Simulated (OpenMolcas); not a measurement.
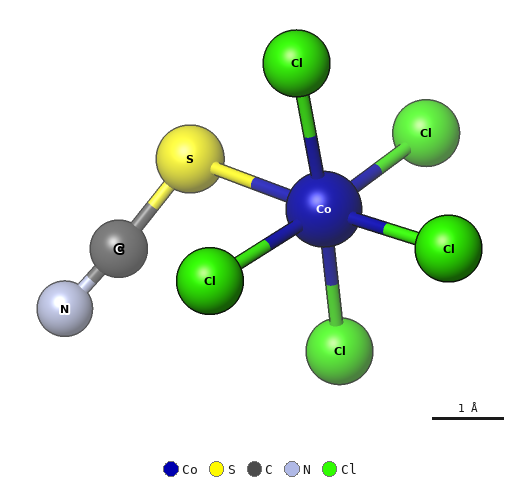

*The structure as given in the input (ball-and-stick view, seen at a tilt). Sticks mark near contacts.*

**Single-point calculation of CCl5CoNS (charge −3) (part 1 of 3)**

- system: CCl5CoNS, charge −3, multiplicity 3
- method: CASPT2/ANO-RCC-VDZ, DKH2 (OpenMolcas 26.06)

The geometry is that of the parent species in another charge or spin state. The geometry comes from this level: GFN2-xTB.

### Input
```
>>> EXPORT MOLCAS_PRINT=2

&GATEWAY
 Coord
 9
 bohr
 Co    -0.62850401    -0.68183208    -1.48844278
 S     -0.47243153    -0.54046167     3.41375245
 C      1.53564814     1.67654612     4.19364242
 N      2.92565509     3.20357711     4.91300447
 Cl    -0.88516661    -0.96334458    -5.92733386
 Cl     3.85470114    -0.66357733    -1.53576152
 Cl    -5.07501069    -0.69432317    -1.00403039
 Cl    -0.66930320     3.80025813    -1.56185864
 Cl    -0.58558833    -5.13682363    -1.00299104
 Basis=ANO-RCC-VDZ
 Group=NoSym
 RICD

&SEWARD

&RASSCF
 FileOrb=$CurrDir/step2.RasOrb
 Spin=3
 Nactel=10 0 0
 Inactive=67
 Ras2=7
 OrbListing=Nothing
 OrbAppear=Compact

&CASPT2
 Imaginary=0.2
```

Run on 1 thread of Arm Neoverse V2, 24 GiB of memory available, shared host.

Command:
```bash
export MOLCAS_MEM=1860
pymolcas step7.input > step7.log
```

### Log
```
--- Start Module: gateway ---

                                              &GATEWAY

                       available to each process: 1.9 GB of memory, 1 thread

++    Symmetry information:
      ---------------------

                    Character Table for C1

                             E
                    a        1  x, y, xy, Rz, z, xz, Ry, yz, Rx, I
--

++    Basis set information:
      ----------------------

      Basis set label: CO.ANO-RCC...5S4P2D.

      Electronic valence basis set:
      ------------------
      Associated Effective Charge  27.000000 au
      Associated Actual Charge     27.000000 au
      Nuclear Model: Point charge

      Shell  nPrim  nBasis  Cartesian Spherical Contaminant
         s      21       5        X
         p      15       4        X
         d      10       2                 X

      Basis set label: S.ANO-RCC...4S3P.

      Electronic valence basis set:
      ------------------
      Associated Effective Charge  16.000000 au
      Associated Actual Charge     16.000000 au
      Nuclear Model: Point charge

      Shell  nPrim  nBasis  Cartesian Spherical Contaminant
         s      17       4        X
         p      12       3        X

      Basis set label: C.ANO-RCC...3S2P.

      Electronic valence basis set:
      ------------------
      Associated Effective Charge   6.000000 au
      Associated Actual Charge      6.000000 au
      Nuclear Model: Point charge

      Shell  nPrim  nBasis  Cartesian Spherical Contaminant
         s      14       3        X
         p       9       2        X

      Basis set label: N.ANO-RCC...3S2P.

      Electronic valence basis set:
      ------------------
      Associated Effective Charge   7.000000 au
      Associated Actual Charge      7.000000 au
      Nuclear Model: Point charge

      Shell  nPrim  nBasis  Cartesian Spherical Contaminant
         s      14       3        X
         p       9       2        X

      Basis set label: CL.ANO-RCC...4S3P.

      Electronic valence basis set:
      ------------------
      Associated Effective Charge  17.000000 au
      Associated Actual Charge     17.000000 au
      Nuclear Model: Point charge

      Shell  nPrim  nBasis  Cartesian Spherical Contaminant
         s      17       4        X
         p      12       3        X
--

++    Molecular structure info:
      -------------------------

                    ************************************************
                    **** Cartesian Coordinates / bohr, angstrom ****
                    ************************************************

     Center  Label                x              y              z                     x              y              z
        1      CO1             -0.628504      -0.681832      -1.488443             -0.332590      -0.360810      -0.787650
        2      S2              -0.472432      -0.540462       3.413752             -0.250000      -0.286000       1.806480
        3      C3               1.535648       1.676546       4.193642              0.812630       0.887190       2.219180
        4      N4               2.925655       3.203577       4.913004              1.548190       1.695260       2.599850
        5      CL5             -0.885167      -0.963345      -5.927334             -0.468410      -0.509780      -3.136610
        6      CL6              3.854701      -0.663577      -1.535762              2.039820      -0.351150      -0.812690
        7      CL7             -5.075011      -0.694323      -1.004030             -2.685580      -0.367420      -0.531310
        8      CL8             -0.669303       3.800258      -1.561859             -0.354180       2.011010      -0.826500
        9      CL9             -0.585588      -5.136824      -1.002991             -0.309880      -2.718290      -0.530760

                    ***************************************
                    *    InterNuclear Distances / bohr    *
                    ***************************************

               1 CO1           2 S2            3 C3            4 N4            5 CL5           6 CL6
    1 CO1      0.000000
    2 S2       4.906716        0.000000
    3 C3       6.521625        3.091235        0.000000
    4 N4       8.288967        5.273763        2.186647        0.000000
    5 CL5      4.455208        9.359758       10.736085       12.222869        0.000000
    6 CL6      4.483492        6.575479        6.609104        7.576582        6.468548        0.000000
    7 CL7      4.472833        6.381553        8.737141       10.687169        6.470401        8.945582
    8 CL8      4.482877        6.605854        6.519030        7.429913        6.464973        6.355558
    9 CL9      4.481568        6.375498        8.827607       10.811573        6.461952        6.325342

               7 CL7           8 CL8           9 CL9
    7 CL7      0.000000
    8 CL8      6.318441        0.000000
    9 CL9      6.315910        8.954930        0.000000

                    *******************************************
                    *    InterNuclear Distances / angstrom    *
                    *******************************************

               1 CO1           2 S2            3 C3            4 N4            5 CL5           6 CL6
    1 CO1      0.000000
    2 S2       2.596522        0.000000
    3 C3       3.451095        1.635811        0.000000
    4 N4       4.386333        2.790755        1.157124        0.000000
    5 CL5      2.357595        4.952971        5.681292        6.468064        0.000000
    6 CL6      2.372562        3.479594        3.497387        4.009354        3.423008        0.000000
    7 CL7      2.366921        3.376972        4.623496        5.655406        3.423989        4.733798
    8 CL8      2.372236        3.495668        3.449722        3.931741        3.421117        3.363217
    9 CL9      2.371544        3.373768        4.671369        5.721238        3.419518        3.347227

               7 CL7           8 CL8           9 CL9
    7 CL7      0.000000
    8 CL8      3.343575        0.000000
    9 CL9      3.342236        4.738745        0.000000
--

            Nuclear Potential Energy           1470.31737285 au

--- Stop Module: gateway /rc=_RC_ALL_IS_WELL_ ---
--- Module gateway spent 2 seconds ---

--- Start Module: seward ---

                                              &SEWARD

                       available to each process: 1.9 GB of memory, 1 thread

               SEWARD will generate:
                  Multipole Moment integrals up to order  2
                  Kinetic Energy integrals
                  Nuclear Attraction integrals (point charge)
                  One-Electron Hamiltonian integrals
                  Velocity integrals
                  Relativistic Douglas-Kroll-Hess integrals:
                    - Parametrization         : EXP
                    - DKH order of Hamiltonian: 2
                    - DKH order of Properties : 0
                         - multipole moment operators
                         - electric potential operators
                         - contact operators
                  Orbital angular momentum around ( -0.3779  -0.4127  -0.8405 )
                  Velocity quadrupole around ( -0.3779  -0.4127  -0.8405 )
                  Atomic mean-field integrals
                  RI decomposed two-electron repulsion integrals stored Cholesky style
                   - acCD auxiliary basis
                   - CD Threshold:   1.00E-04

                   Integrals are discarded if absolute value <: 1.00E-14
                   Integral cutoff threshold is set to       <: 1.00E-16

            Nuclear Potential Energy           1470.31737285 au

      Basis set specifications :
      Symmetry species         a
      Basis functions          123

--- Stop Module: seward /rc=_RC_ALL_IS_WELL_ ---
--- Module seward spent 4 seconds ---

--- Start Module: rasscf ---

                                              &RASSCF

                       available to each process: 1.9 GB of memory, 1 thread

      Header of the ONEINT file:
      --------------------------

      OrdInt status: non-squared

      Cartesian coordinates in angstrom:
      -----------------------------------------------------
      No.  Label        X            Y            Z
      -----------------------------------------------------
       1   CO1       -0.33259000  -0.36081000  -0.78765000
       2   S2        -0.25000000  -0.28600000   1.80648000
       3   C3         0.81263000   0.88719000   2.21918000
       4   N4         1.54819000   1.69526000   2.59985000
       5   CL5       -0.46841000  -0.50978000  -3.13661000
       6   CL6        2.03982000  -0.35115000  -0.81269000
       7   CL7       -2.68558000  -0.36742000  -0.53131000
       8   CL8       -0.35418000   2.01101000  -0.82650000
       9   CL9       -0.30988000  -2.71829000  -0.53076000
      -----------------------------------------------------
      Nuclear repulsion energy = 1470.31737285

++    Wave function specifications:
      -----------------------------

      Number of closed shell electrons         134
      Number of electrons in active shells      10
      Max number of holes in RAS1 space          0
      Max nr of electrons in RAS3 space          0
      Number of inactive orbitals               67
      Number of active orbitals                  7
      Number of secondary orbitals              49
      Spin quantum number                      1.0
      State symmetry                             1
--

++    Orbital specifications:
      -----------------------

      Symmetry species                           1
                                                 a
      Frozen orbitals                            0
      Inactive orbitals                         67
      Active orbitals                            7
      RAS1 orbitals                              0
      RAS2 orbitals                              7
      RAS3 orbitals                              0
      Secondary orbitals                        49
      Deleted orbitals                           0
      Number of basis functions                123
--

++    CI expansion specifications:
      ----------------------------

      Number of CSFs                           210
      Number of determinants                   245
      Number of root(s) required                 1
      Root chosen for geometry opt.              1
      CI root used                               1

      highest root included in the CI            1
      max. size of the explicit Hamiltonian    200
--

++    Optimization specifications:
      ----------------------------

      RASSCF algorithm: LK RI/DF
      Maximum number of macro iterations       200
      Maximum number of SX iterations          100
      Threshold for RASSCF energy            1.000E-08
      Threshold for max MO rotation          1.000E-01
      Threshold for max BLB element          1.000E-04
      Level shift parameter                  5.000E-01
      Make Quasi-Newton update
--

      The MO-coefficients are taken from the file:
      step2.RasOrb
      Title: RASSCF average (pseudo-natural) orbitals

      Total molecular charge   -3.00

      ************************************************************************************************************************
      *                                            Wave function control section                                             *
      ************************************************************************************************************************

                                         RASSCF iterations: Energy and convergence statistics
                                         ----------------------------------------------------
```

Timing: the OpenMolcas run behind this (9 atoms in its input) needed 79 s of wall time on one thread of Arm Neoverse V2. The machine was shared with other jobs.
